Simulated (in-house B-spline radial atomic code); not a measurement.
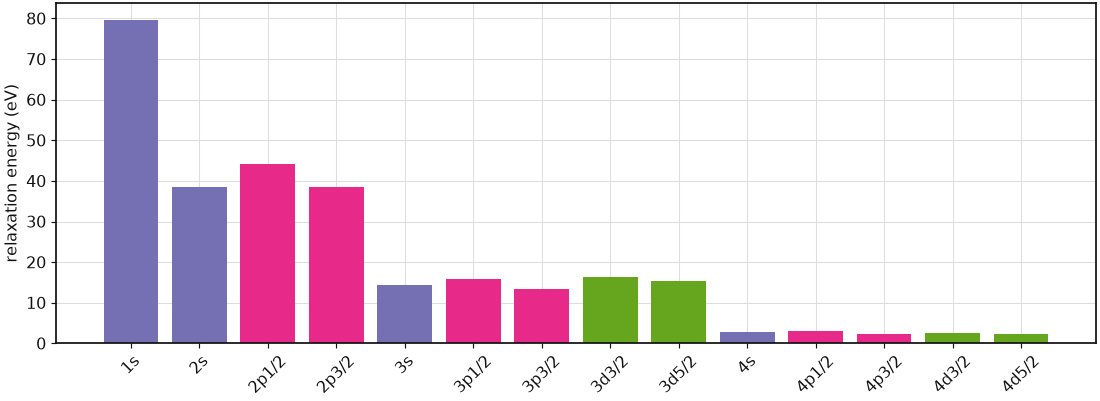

System: U⁴⁰⁺ (Z = 92, 52 electrons), configuration [Kr] 4d10 4f6 (open shells shared over both j by 2j + 1). Method: Dirac-Hartree-Fock, average of configuration, Fermi nucleus, basis-set limit; computed with an in-house B-spline radial code. One electron is taken from each of the shells shown in turn, and the ion is relaxed; bars are coloured by l. The plot shows the relaxation energy, Koopmans' value −ε less the difference of self-consistent energies.

Read the relaxation energies.

Among the shells shown the largest bar is that of 1s. 1s: −ε = 118.0 keV, relaxed 118.0 keV, relaxation 79.7 eV; 2s: −ε = 23.52 keV, relaxed 23.48 keV, relaxation 38.6 eV; 2p1/2: −ε = 22.71 keV, relaxed 22.67 keV, relaxation 44.3 eV; 2p3/2: −ε = 18.88 keV, relaxed 18.84 keV, relaxation 38.4 eV; 3s: −ε = 7178 eV, relaxed 7164 eV, relaxation 14.5 eV; 3p1/2: −ε = 6814 eV, relaxed 6798 eV, relaxation 15.8 eV; 3p3/2: −ε = 5913 eV, relaxed 5900 eV, relaxation 13.3 eV; 3d3/2: −ε = 5342 eV, relaxed 5325 eV, relaxation 16.2 eV.

Run times: 15 timed runs behind this needed 0.67 to 0.91 s of wall time each (median 0.68 s), on one thread (processor not recorded).
